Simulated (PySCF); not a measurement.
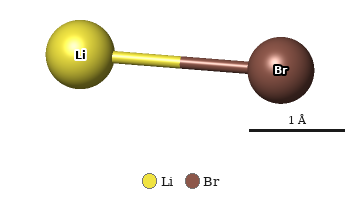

**Figure 1.** The structure as given in the input (ball-and-stick view, seen at a tilt). Sticks mark near contacts.

**Frequency calculation of LiBr**

The run: frequency calculation of LiBr. Method and program: PBE0-D3(BJ)/def2-TZVPD harmonic vibrations by differences of gradients, gas phase (PySCF 2.14.0).

The geometry comes from this level: PBE0-D3(BJ)/def2-TZVPD.

**The input**
```
{"job": {"kind": "irdft", "xc": "PBE0", "basis": "def2-TZVPD", "disp": "d3bj", "grid": 3}, "charge": 0, "multiplicity": 1, "parts": [{"atoms": "0-0", "charge": 1, "multiplicity": 1}, {"atoms": "1-1", "charge": -1, "multiplicity": 1}]}
Li     1.447403    -1.548126     0.712275
Br     0.338660     0.230874     0.135171
```

The first line tells a small driver script what to run in PySCF; the rest is the geometry in Å.

Run on 1 CPU thread, shared host.

Run as:
```bash
OMP_NUM_THREADS=1 python <driver script> task.json out
```

**Output**
```
coarse grid: 12416 points
cycle   1  E = -2581.4125361089  dE = -1.109e+00  |g| = 2.829e-01  |ddm| = 1.049e+00
cycle   2  E = -2581.4222160129  dE = -9.680e-03  |g| = 1.962e-01  |ddm| = 6.200e-01
cycle   3  E = -2581.4352964328  dE = -1.308e-02  |g| = 9.053e-02  |ddm| = 3.038e-01
cycle   4  E = -2581.4362142918  dE = -9.179e-04  |g| = 1.579e-03  |ddm| = 5.329e-02
cycle   5  E = -2581.4362151846  dE = -8.928e-07  |g| = 2.590e-04  |ddm| = 5.416e-03
final grid: 34152 points
cycle   6  E = -2581.4362044994  dE = -6.776e-08  |g| = 2.151e-04  |ddm| = 9.543e-04
cycle   7  E = -2581.4362045032  dE = -3.865e-09  |g| = 1.845e-04  |ddm| = 2.865e-04
cycle   8  E = -2581.4362045100  dE = -6.770e-09  |g| = 6.370e-06  |ddm| = 1.150e-04
cycle   9  E = -2581.4362045100  dE = -1.273e-11  |g| = 2.321e-06  |ddm| = 9.181e-06
converged SCF energy = -2581.4362045100

mode    cm-1     km/mol
  1     564.8    111.22
```

**Results in brief**

- outcome: converged
- total energy: −2581.436205 hartree
- wall time: 14 s
- peak memory: 0.42 GiB

Hardware used: one thread of Arm Neoverse V2. The machine was shared with other jobs.
